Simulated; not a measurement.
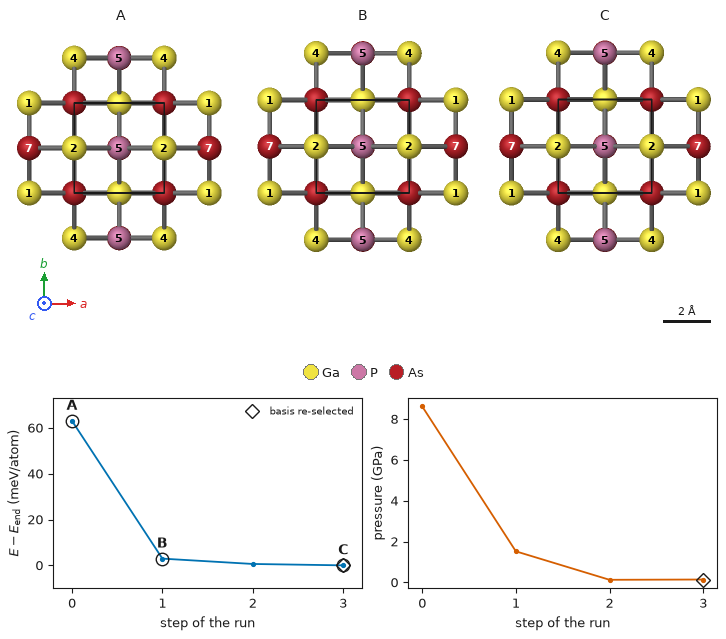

Frames of a relaxation of a crystal of Ga₄As₃P (a generated structure, set up in P-4m2) (coarse preliminary run), marked on the history of the run. The picture is a ball-and-stick view of the cell of the calculation, seen along the c axis.

Computed with DFT PBE, scalar-relativistic, plane waves, PAW. Set-up: plane-wave cutoff 420 eV; k-point mesh 4 × 4 × 2; occupations gaussian; smearing width 0.1 eV; no spin polarisation; cell and atoms relaxed; force threshold 0.04 eV/Å; at most 70 steps.

Q: What happens along the run?

A: The largest moves relative to the cell, 0.072 Å, are those of Ga atoms. By element the largest moves are Ga 0.072 Å, As 0.047 Å. P stays in place. The drawn cell changes as follows: a = b 3.885 → 4.036 Å (+3.9 %), c 10.988 → 11.258 Å (+2.5 %); the volume changes by +10.6 %. Near-neighbour distances that change, for instance: As–Ga 2.379 → 2.473 Å, Ga–P 2.379 → 2.420 Å. Among the angles between lasting bonds that change: Ga–P–Ga 109.5° → 113.0°, P–Ga–P 109.5° → 113.0°. The space group stays P-4m2 (No. 115). Over 2 accepted moves (3 points after the start) the energy falls by 63.0 meV per atom. The largest force component goes from 0.83 to 0.04 eV/Å. Pressure: 8.62 GPa at the start and 0.14 GPa at the end. The SCF was repeated once at an unchanged geometry on a basis and grid sized afresh for the cell, which shifted the energy by 0.6 meV per atom at most. Energy changes below include the shifts from bases selected anew. From step 0 to 1: Ga atoms move most (0.08 Å), volume +8.3 %, energy −60.1 meV per atom. From step 1 to 3: volume +2.1 %, energy −2.9 meV per atom.

Time and hardware: the PBE cell relaxation behind this (8 atoms in its input) took 49 s on one thread of Intel Xeon Platinum 8375C (Ice Lake), with a peak memory of 0.51 GiB. The command was `dft run input.yaml --threads 1 --pin off --max-ram 2560MiB --backend cpu --events-out ev --progress --plain --runs-dir out`. The host was shared, and the program was a development build.
